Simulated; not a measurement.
# H-type TiBr2 bilayer (3R stacking): dipole of the cell against applied field, fitted and tested on a withheld row

System: H-type TiBr2 bilayer (3R stacking), 4 Br and 2 Ti in the cell. Cell as run: a = 3.420, b = 3.420, c = 27.988 Å, angles 90.0, 90.0, 120.0°, 6 atoms. From the study “H-type TiBr2 bilayer (3R stacking) in a perpendicular field”.

Method: plane-wave DFT, PBE-D3(BJ), built-in PAW; response to a field along the normal, atoms held. The program's warnings: xc potential rough in thin density. Semilocal functionals give gaps that are too small, and excitons are not included. The field series itself is without spin-orbit coupling.

The table, with one value held back:

```csv
applied field (V/Å),dipole of the cell (e·Å)
-0.2,-0.1160
-0.1,-0.0571
0,0.0017
0.1,?
0.2,0.1194
0.35,0.2083
```

Choose a law, fit it, and give the withheld dipole of the cell (applied field = 0.1 V/Å).

**Law.** In a weak field the induced dipole is proportional to the field, so the points should lie on a straight line whose intercept is the permanent dipole. In symbols, p = c0 + c1 F, with dipole of the cell in e·Å.

**Fit.** Least squares on 5 rows: the means are 0.05 for F and 0.03126 for the value; the sums about the means are Sxx = 0.2 and Sxy = 0.11788. So c1 = Sxy/Sxx = 0.5894 and c0 = 0.03126 − c1 × 0.05 = 0.00179.

```csv
applied field (V/Å),computed,fit,computed − fit
-0.2,-0.1160,-0.11609,0.00009
-0.1,-0.0571,-0.05715,0.00005
0,0.0017,0.00179,-0.00009
0.2,0.1194,0.11967,-0.00027
0.35,0.2083,0.20808,0.00022
```

The slope, 0.589 e Å²/V, is the response of the cell; times 14.40 eV Å it is a polarisability volume α of 8.49 Å³. Over the cell's area of 10.13 Å², 4πα/A = 10.5 Å, which in a slab model is d (1 − 1/ε).

**Prediction.** At applied field = 0.1 V/Å the law predicts 0.06073 e·Å. The computed value is 0.0605 e·Å, 0.00023 below the prediction (0.4 % of it). The row lies between fitted rows, so this is an interpolation. The miss is 1.4 times the rms residual of the fit, 0.00017.

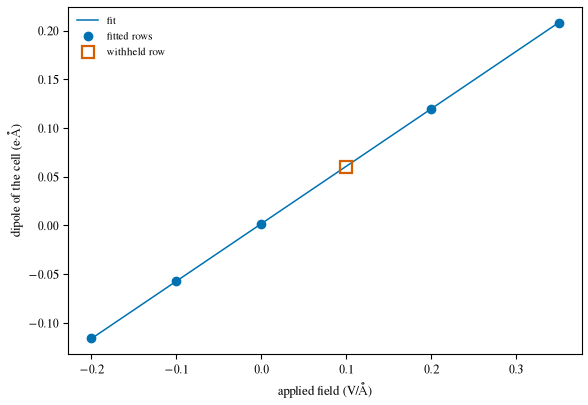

The rows, the fitted law and the withheld row.

Wall times in the study that this comes from, which may hold more runs than are used here (PBE-D3(BJ), TiBr2, 6 atoms, k-mesh 18×18×1, cutoff 420 eV), all on 4 threads of Intel Xeon Platinum 8259CL at 2.50GHz (Skylake/Cascade Lake), shared host:

| run | runs | wall time |
| --- | --- | --- |
| SCF, bands and DOS | 2 | 36 to 38 s each |
| SCF and bands | 4 | 17 to 21 s each |

[Logs are printed without paths, hosts, clocks, repeated set-up lines and the standing remarks that a program may print on its own settings, such as how far it seeks lower states.]

[Hosts, paths, dates, database ids (printed as entryN), source tags and the programs' standing remarks are cut or masked in the printed files.]

[Maps of the electrostatic potential energy from the program leave out the sawtooth potential of an applied field or a dipole correction, so their vacuum need not be flat; planar profiles and work functions include it.]
